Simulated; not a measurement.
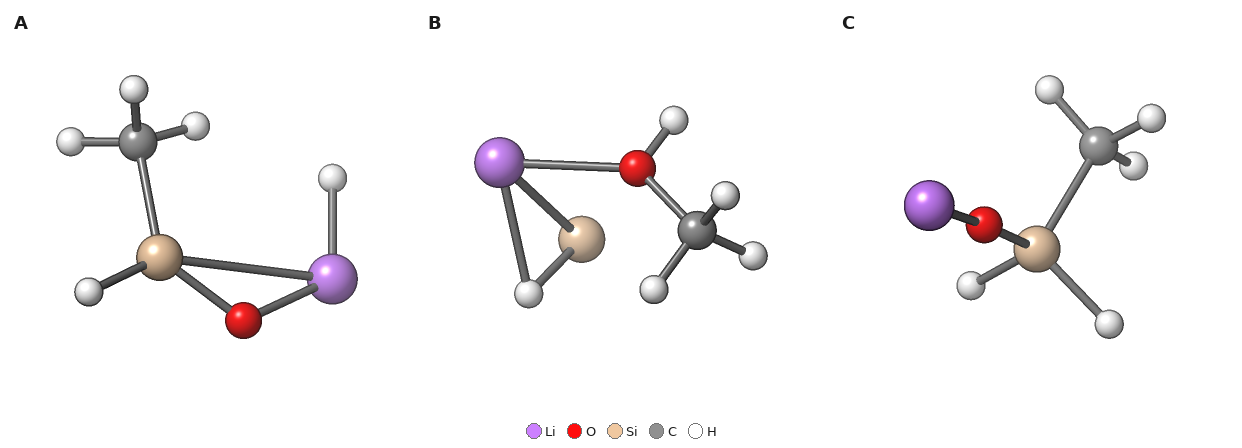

3 stationary structures of one formula. Geometries: PBE0-D4/def2-TZVP. Electronic energies: RHF-CCSD(T) (frozen core)/def2-TZVPP, without zero-point energy. No frequency run is at hand to confirm each as a minimum. Each is one conformer, not always the lowest.

**Rank them by energy, lowest first.**

C is lowest; A lies 58.5 kcal/mol above it, B lies 123.5 kcal/mol above it.

Run times: 3 timed runs behind this (CCSD(T)/def2-TZVPP; inputs of 9 atoms) took 21 to 57 s of wall time each, on 2 threads of Arm Neoverse V2. The hosts were shared with other jobs. The program was a development build.
